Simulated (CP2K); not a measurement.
# SnH4 (SMILES [SnH4]) at GFN1-xTB

Aim: the vertical ionisation energy of SnH4 at GFN1-xTB, from 2 runs. 

Program for the calculation: CP2K 2026.2.

8 further runs of the same task are left out: 7 that didn't finish, 1 set aside as unsound or not needed.

## 1. The molecule

SnH4: 5 atoms, total charge 0, spin state singlet. As SMILES, `[SnH4]`. The shape is that of a PBE0-D4/def2-TZVP optimisation.

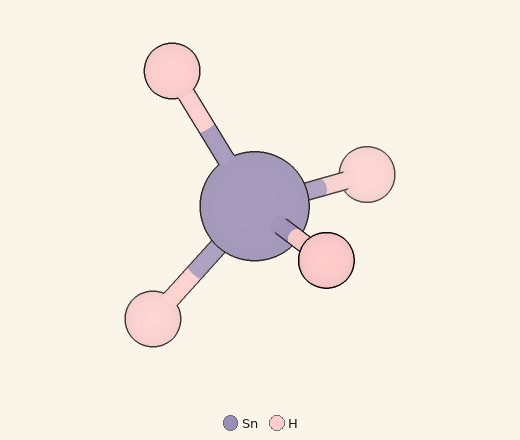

The structure, seen from a chosen angle (tin purple, hydrogen pink).

## 2. The energy at GFN1-xTB

Input file molecule.xyz:

```xyz
5

Sn     0.000030     0.000010     0.000040
H      0.823920    -0.853480     1.222940
H     -1.563610     0.403420     0.543140
H     -0.116810    -0.974610    -1.392490
H      0.856470     1.424640    -0.373640
```

Input file molecule.inp:

```
&GLOBAL
  PROJECT_NAME molecule
  RUN_TYPE ENERGY
  PRINT_LEVEL MEDIUM
&END GLOBAL

&FORCE_EVAL
  METHOD QUICKSTEP
  &DFT
    ! Quickstep
    &QS
      METHOD XTB
      EPS_DEFAULT 1.0E-10
      &XTB
        GFN_TYPE 1
        CHECK_ATOMIC_CHARGES F
      &END XTB
    &END QS
    &POISSON
      PERIODIC NONE
      POISSON_SOLVER ANALYTIC
    &END POISSON
    &SCF
      SCF_GUESS ATOMIC
      EPS_SCF 1.0E-07
      MAX_SCF 40
      &OT
        MINIMIZER DIIS
        PRECONDITIONER FULL_SINGLE_INVERSE
      &END OT
      &OUTER_SCF
        EPS_SCF 1.0E-07
        MAX_SCF 8
      &END OUTER_SCF
    &END SCF
    ! extra output
    &PRINT
      &MOMENTS
        PERIODIC F
        REFERENCE COM
        MAX_MOMENT 1
      &END MOMENTS
      &MO_CUBES
        NLUMO 1
        NHOMO -1
        WRITE_CUBE F
      &END MO_CUBES
      &HIRSHFELD OFF
      &END HIRSHFELD
    &END PRINT
  &END DFT
  ! structure
  &SUBSYS
    &CELL
      ABC 18.4 18.4 18.6
      PERIODIC NONE
    &END CELL
    &TOPOLOGY
      COORD_FILE_NAME molecule.xyz
      COORD_FILE_FORMAT XYZ
      &CENTER_COORDINATES
      &END CENTER_COORDINATES
    &END TOPOLOGY
  &END SUBSYS
&END FORCE_EVAL
```

Command:

```sh
$ OMP_NUM_THREADS=1 cp2k.psmp -i molecule.inp -o molecule.out
```

Output, cut to the lines that bear on the results:

```text
CP2K| version string:                                       CP2K version 2026.2
[...]
 GLOBAL| Method name                                                        CP2K
[...]
 GLOBAL| Run type                                                         ENERGY
[...]
                             - Atoms:                                          5
[...]
                             - Spherical basis functions:                     17
[...]
 Number of electrons:                                                          8
[...]
     1 OT DIIS     0.80E-01    0.0     0.00259305        -4.6278876624 -4.63E+00
[...]
     9 OT DIIS     0.80E-01    0.0     0.00000002        -4.6279194904 -1.79E-11
  *** SCF run converged in     9 steps ***
[...]
 TB_DIPOLE| Moment [Debye]          0.00007452       0.00004694       0.00011766
 TB_DIPOLE| Derivative [a.u.]       0.00000000       0.00000000       0.00000000
[...]
 ENERGY| Total FORCE_EVAL ( QS ) energy [hartree]             -4.627919490449147
[...]
```

Wall time 0.3 s (1 thread of Arm Neoverse V2, shared host).

## 3. The doublet cation, same level

molecule.xyz is that of step 2.

Input file job.inp:

```
&GLOBAL
  PROJECT_NAME job
  RUN_TYPE ENERGY
  PRINT_LEVEL MEDIUM
&END

&FORCE_EVAL
  METHOD Quickstep
  &DFT
    CHARGE 1
    MULTIPLICITY 2
    UNRESTRICTED_KOHN_SHAM T
    ! Quickstep
    &QS
      METHOD XTB
      EPS_DEFAULT 1.0E-10
      &XTB
        GFN_TYPE 1
        CHECK_ATOMIC_CHARGES F
      &END
    &END
    ! no periodic images
    &POISSON
      PERIODIC NONE
      POISSON_SOLVER ANALYTIC
    &END
    ! self-consistent field
    &SCF
      SCF_GUESS ATOMIC
      EPS_SCF 1.0E-07
      MAX_SCF 40
      &OT
        MINIMIZER DIIS
        PRECONDITIONER FULL_SINGLE_INVERSE
      &END
      &OUTER_SCF
        EPS_SCF 1.0E-07
        MAX_SCF 8
      &END
    &END
    &PRINT
      &MOMENTS
        PERIODIC F
        REFERENCE COM
        MAX_MOMENT 1
      &END
      &MO_CUBES
        NLUMO 1
        NHOMO -1
        WRITE_CUBE F
      &END
      &HIRSHFELD OFF
      &END
    &END
  &END
  &SUBSYS
    ! vacuum box
    &CELL
      ABC 18.4 18.4 18.6
      PERIODIC NONE
    &END
    &TOPOLOGY
      COORD_FILE_NAME molecule.xyz
      COORD_FILE_FORMAT XYZ
      &CENTER_COORDINATES
      &END
    &END
  &END
&END
```

Command:

```sh
$ OMP_NUM_THREADS=1 cp2k.psmp -i job.inp -o job.out
```

Output, cut to the lines that bear on the results:

```text
CP2K| version string:                                       CP2K version 2026.2
[...]
 GLOBAL| Method name                                                        CP2K
[...]
 GLOBAL| Run type                                                         ENERGY
[...]
                             - Atoms:                                          5
[...]
                             - Spherical basis functions:                     17
[...]
 Number of electrons:                                                          4
[...]
     1 OT DIIS     0.80E-01    0.0     0.01198635        -4.0300593521 -4.03E+00
[...]
    23 OT DIIS     0.80E-01    0.0     0.00000010        -4.0325217168 -2.50E-13
  *** SCF run converged in    23 steps ***
[...]
 TB_DIPOLE| Moment [Debye]         -0.00030789      -0.00016763      -0.00022700
 TB_DIPOLE| Derivative [a.u.]       0.00000000       0.00000000       0.00000000
[...]
 ENERGY| Total FORCE_EVAL ( QS ) energy [hartree]             -4.032521716847887
[...]
```

Wall time 0.5 s (1 thread of Arm Neoverse V2, shared host).

## 4. Summary of results

Level: GFN1-xTB.

| quantity | value |
| --- | --- |
| singlet SnH4: total energy | -4.62792 Eh |
| singlet SnH4: dipole moment (from atomic charges alone) | 0.00 D |
| singlet SnH4: HOMO energy | -12.80 eV |
| singlet SnH4: dispersion energy | -1.93 kJ/mol |
| doublet cation: total energy | -4.03252 Eh |
| doublet cation: HOMO energy (highest over α and β) | -19.60 eV |
| doublet cation: dispersion energy | -1.93 kJ/mol |
| vertical ionisation energy (to the doublet cation) | 16.202 eV |

Removing an electron at fixed nuclei costs 16.20 eV (1563 kJ/mol). No empirical shift is applied, and without it xTB methods put this difference several eV too high.
